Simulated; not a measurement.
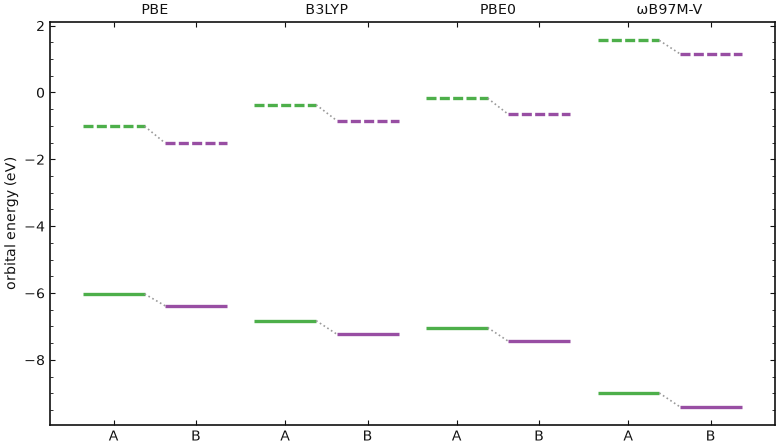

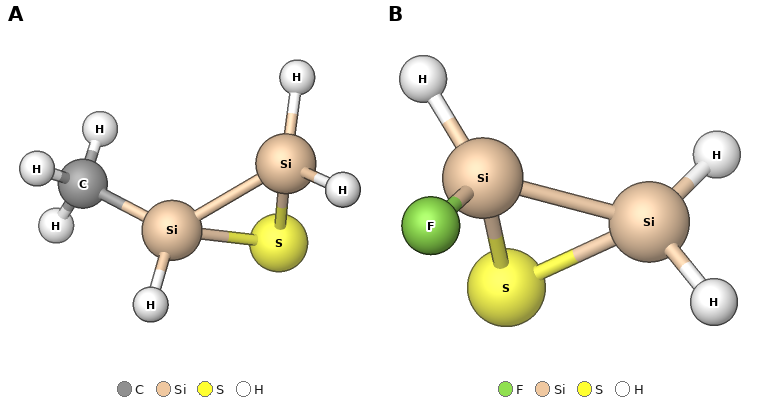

One change: A, CH₆SSi₂ (SMILES C[Si@@H]1[SiH2]S1), becomes B, Si₂H₃SF (SMILES F[Si@H]1[SiH2]S1). CH₃ on Si is replaced by F. HOMO (solid) and LUMO (dashed) computed in def2-TZVPP at PBE0-D4/def2-TZVP geometries, both minima by their frequencies, gas phase. Empty levels above zero depend strongly on the basis.

What does the change do to HOMO and LUMO?

PBE: the HOMO falls by 0.36 eV, the LUMO falls by 0.51 eV, and the separation goes from 5.02 to 4.87 eV. B3LYP: the HOMO falls by 0.40 eV, the LUMO falls by 0.47 eV, and the separation goes from 6.46 to 6.39 eV. PBE0: the HOMO falls by 0.41 eV, the LUMO falls by 0.48 eV, and the separation goes from 6.86 to 6.79 eV. ωB97M-V: the HOMO falls by 0.41 eV, the LUMO falls by 0.40 eV, and the separation goes from 10.55 to 10.56 eV.

Do the functionals agree on the effect?

They agree on the direction for both levels; the HOMO shift lies between −0.41 and −0.36 eV and the LUMO shift between −0.51 and −0.40 eV, while the separations themselves differ by up to 5.7 eV between functionals.
